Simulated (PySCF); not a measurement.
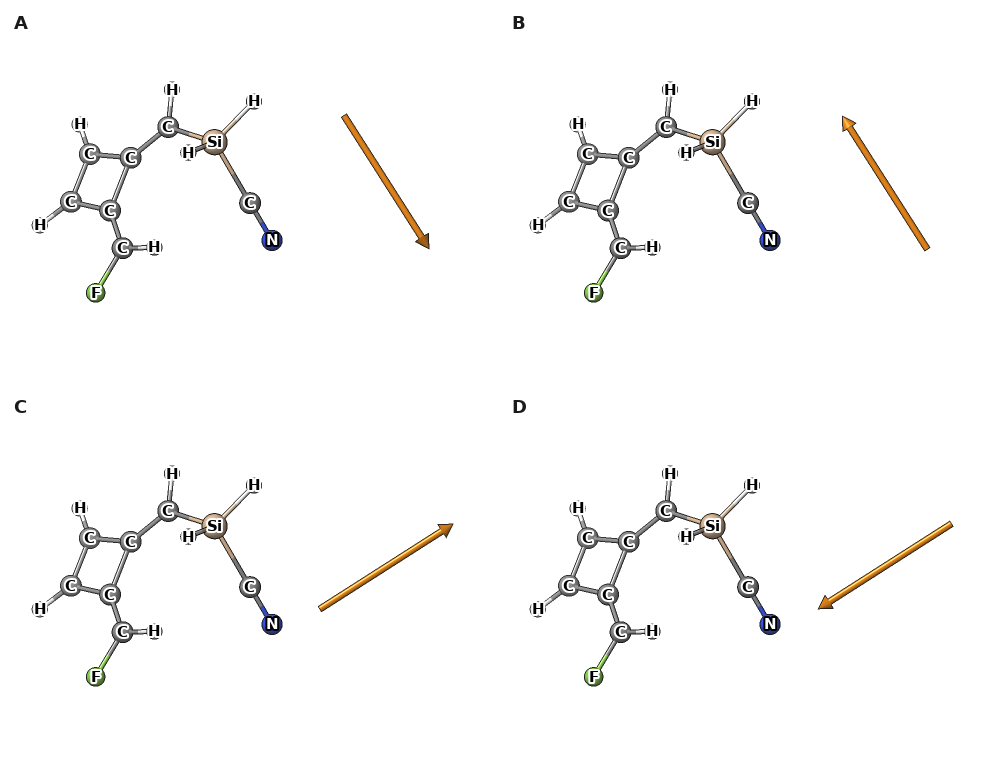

The same molecule four times, each with an arrow. The computed structure is the end point of a GFN2-xTB optimisation. No frequency run is at hand to confirm it as a minimum. Method: PBE0/pcSseg-1, gas phase (PySCF 2.14.0).

Which arrow points along the dipole moment, from the negative to the positive end?

B. The dipole moment is 4.54 D.

The geometry is semi-empirical. Around Si such bond lengths and angles can be off by a tenth of an ångström or more and by several degrees, and values that hang on the shape move with them.

Time and hardware: the PBE0/pcSseg-1 NMR shielding run behind this (16 atoms in its input) took 86 s of wall time on one thread of Arm Neoverse N1, with a peak memory of 0.93 GiB. The host was shared, so the time is rough.
